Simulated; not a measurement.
**What a change does: single-point calculation on C₂H₉AlS**

System: C₂H₉AlS.
Method of run A: RKS B3LYP-D4/def2-TZVPP.

The geometry comes from this level: PBE0-D4/def2-TZVP. Text and figures count atoms from 1; the logs count them from 0 in places.

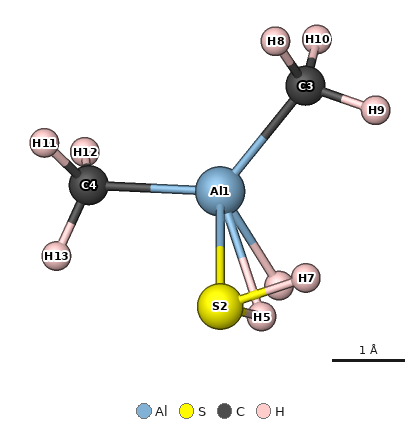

Fig. 1: The input geometry (ball-and-stick view, seen at a tilt; atoms are numbered from 1 in the order of the input). Sticks mark near contacts. Bond lengths as drawn: Al–C 1.95 Å, Al–H 1.70 to 1.90 Å, Al–S 2.46 Å, C–H 1.09 Å and H–S 1.34 to 1.55 Å.

**Input file, run A**
```yaml
crystal:
  periodic: [false, false, false]
  atoms:
    - {symbol: Al, position_ang: [-0.106128, -0.150563, -0.172916]}
    - {symbol: S, position_ang: [1.771852, 1.196107, -1.024204]}
    - {symbol: C, position_ang: [-1.319357, 1.001851, 0.832666]}
    - {symbol: C, position_ang: [0.657878, -1.861063, 0.371653]}
    - {symbol: H, position_ang: [0.605922, 0.522584, -1.795674]}
    - {symbol: H, position_ang: [-0.424878, -0.124378, -1.843368]}
    - {symbol: H, position_ang: [1.083440, 2.348261, -0.964387]}
    - {symbol: H, position_ang: [-0.864631, 1.317579, 1.777071]}
    - {symbol: H, position_ang: [-1.591101, 1.903197, 0.276604]}
    - {symbol: H, position_ang: [-2.249028, 0.479699, 1.079433]}
    - {symbol: H, position_ang: [1.184789, -1.767664, 1.326566]}
    - {symbol: H, position_ang: [-0.119480, -2.620852, 0.500350]}
    - {symbol: H, position_ang: [1.370622, -2.244657, -0.363795]}
basis:
  gaussian: {orbitals: def2-TZVPP}
hamiltonian: {xc: {name: B3LYP}, dispersion: d4}
```

Command:
```bash
dft run in.yaml --threads 4 --pin off --events-out ev --progress --plain --max-ram 9574MiB
```

Hardware: 4 threads of Arm Neoverse V2, 23 GiB of memory available, shared host.

**Output (run A)**
```
Functional definition: B3LYP
  parameter a0 = 0.2
  parameter ax = 0.72
  parameter ac = 0.81
  exchange = (1 - a0 - ax)*slater_x + ax*b88_x + a0*exact_x
  correlation = (1 - ac)*vwn_rpa_c + ac*lyp_c
1480 factors; their error is unknown
mean field evaluation 1: about -19642.0311 eV, gradient 7.9e1 eV
mean field evaluation 2: about -19631.9245 eV, gradient 9.2e1 eV
mean field evaluation 4: about -19656.0776 eV, gradient 4.7e0 eV
mean field evaluation 8: about -19656.1315 eV, gradient 4.9e-2 eV
mean field evaluation 16: about -19656.1333 eV, gradient 9.3e-5 eV
mean field -19656.13325262 eV, -722.3495736282 hartree, gradient 1.7e-5 eV, S^2 0.000000; 0 other end points of the search recorded, 0 dependent functions left out
reference -19656.13355833 eV, -722.3495848627 hartree; 25, 25 occupied and 247, 247 virtual orbitals, 1480 factors
Total energy: -19656.53870278 eV, -722.3644736468 hartree
```

The input of run B differs as follows (lines with − go, lines with + come):
```diff
-    - {symbol: Al, position_ang: [-0.106128, -0.150563, -0.172916]}
-    - {symbol: S, position_ang: [1.771852, 1.196107, -1.024204]}
-    - {symbol: C, position_ang: [-1.319357, 1.001851, 0.832666]}
-    - {symbol: C, position_ang: [0.657878, -1.861063, 0.371653]}
-    - {symbol: H, position_ang: [0.605922, 0.522584, -1.795674]}
-    - {symbol: H, position_ang: [-0.424878, -0.124378, -1.843368]}
-    - {symbol: H, position_ang: [1.083440, 2.348261, -0.964387]}
-    - {symbol: H, position_ang: [-0.864631, 1.317579, 1.777071]}
-    - {symbol: H, position_ang: [-1.591101, 1.903197, 0.276604]}
-    - {symbol: H, position_ang: [-2.249028, 0.479699, 1.079433]}
-    - {symbol: H, position_ang: [1.184789, -1.767664, 1.326566]}
-    - {symbol: H, position_ang: [-0.119480, -2.620852, 0.500350]}
-    - {symbol: H, position_ang: [1.370622, -2.244657, -0.363795]}
+    - {symbol: Al, position_ang: [0.395037, 0.138255, 0.157329]}
+    - {symbol: S, position_ang: [2.041688, 1.345734, -0.670133]}
+    - {symbol: C, position_ang: [-1.212716, 1.044896, 0.789077]}
+    - {symbol: C, position_ang: [0.765918, -1.761539, 0.379794]}
+    - {symbol: H, position_ang: [-0.346697, -0.068853, -2.233594]}
+    - {symbol: H, position_ang: [-0.939529, -0.450438, -1.972694]}
+    - {symbol: H, position_ang: [1.377729, 2.508490, -0.560279]}
+    - {symbol: H, position_ang: [-1.069827, 1.402216, 1.814664]}
+    - {symbol: H, position_ang: [-1.465472, 1.916066, 0.178843]}
+    - {symbol: H, position_ang: [-2.078948, 0.376992, 0.800597]}
+    - {symbol: H, position_ang: [1.138054, -1.961628, 1.390424]}
+    - {symbol: H, position_ang: [-0.131906, -2.371876, 0.245328]}
+    - {symbol: H, position_ang: [1.526569, -2.118214, -0.319356]}
```

Predict how the results change.

With the same method and basis, run B lies 25.3 kcal/mol lower.

**Output (run B)**
```
Functional definition: B3LYP
  parameter a0 = 0.2
  parameter ax = 0.72
  parameter ac = 0.81
  exchange = (1 - a0 - ax)*slater_x + ax*b88_x + a0*exact_x
  correlation = (1 - ac)*vwn_rpa_c + ac*lyp_c
1480 factors; their error is unknown
mean field evaluation 1: about -19643.1677 eV, gradient 7.9e1 eV
mean field evaluation 2: about -19635.0293 eV, gradient 8.9e1 eV
mean field evaluation 4: about -19657.1912 eV, gradient 4.6e0 eV
mean field evaluation 8: about -19657.2415 eV, gradient 4.1e-2 eV
mean field evaluation 16: about -19657.2444 eV, gradient 3.5e-5 eV
mean field -19657.24439455 eV, -722.3904073408 hartree, gradient 3.5e-5 eV, S^2 0.000000; 0 other end points of the search recorded, 0 dependent functions left out
reference -19657.24470846 eV, -722.3904188769 hartree; 25, 25 occupied and 247, 247 virtual orbitals, 1480 factors
Total energy: -19657.63796949 eV, -722.4048709532 hartree
```

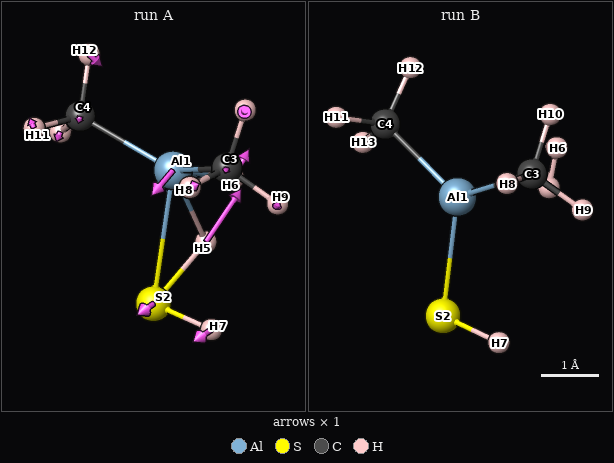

Fig. 2: The two input geometries at one scale (ball-and-stick view, seen at a tilt). The pink arrows on the first give the shifts of the atoms after the best rigid fit, at true length. The largest move after the best rigid fit is that of H5, 1.20 Å. Largest moves by element: H 1.20 Å, Al 0.67 Å, S 0.47 Å, C 0.15 Å. Among the contacts that change: S2–H5 1.552 → 3.186 Å, Al1–H6 1.701 → 2.582 Å, Al1–H5 1.896 → 2.512 Å, H5–H6 1.218 → 0.752 Å.

**The two runs side by side**

```tsv
quantity	run A	run B
outcome	converged	converged
total energy (hartree)	−722.364474	−722.404871
basis functions	272	272
wall time (shared host)	3.2 s	3 s
```
